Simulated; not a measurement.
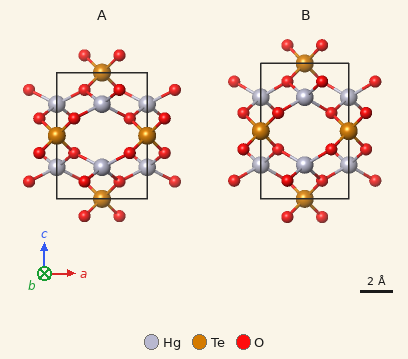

Two geometries of a crystal of Hg2TeO4 (built on the Cu2HgI4-121 type type), drawn at one scale. One is the start of a relaxation, the other its converged end. The picture is a ball-and-stick view of the conventional cell (2 times the calculation's cell), seen along the b axis. Lengths and directions refer to the drawn axes.

Theory: DFT, r2SCAN+rVV10, plane waves, PAW. Settings: plane-wave cutoff 500 eV; k-point mesh 6 × 6 × 6; occupations fermi dirac; smearing width 0.03 eV; no spin polarisation; cell and atoms relaxed; force threshold 0.01 eV/Å; at most 120 steps.

Which geometry has the lower energy?

Answer. Structure A is the relaxed one. The energy falls by 18.3 meV per cell of the calculation in 9 accepted moves (10 points after the start). The largest force component goes from 0.16 to 0.00068 eV/Å. The pressure goes from −0.66 to 0.01 GPa. The SCF was repeated once at an unchanged geometry on a basis and grid sized afresh for the cell, which shifted the energy by 0.3 meV per cell of the calculation at most. The largest moves relative to the cell, 0.042 Å, are those of O atoms. Hg and Te stay in place. Cell: a = b 5.656 → 5.816 Å (+2.8 %), c 8.713 → 8.121 Å (−6.8 %). Volume −1.4 %. Some distances before and after: O–Te 1.967 → 1.940 Å, Hg–O 2.279 → 2.300 Å. Bond angles that change, for instance: O–Hg–O 127.4° → 132.9°, Hg–O–Hg 122.7° → 126.8°, O–Te–O 107.1° → 110.1°. The space group stays I-42m (No. 121). Cost: 2.1 min on 4 threads of Arm Neoverse V1, with other jobs on the host, peak memory 1 GiB.
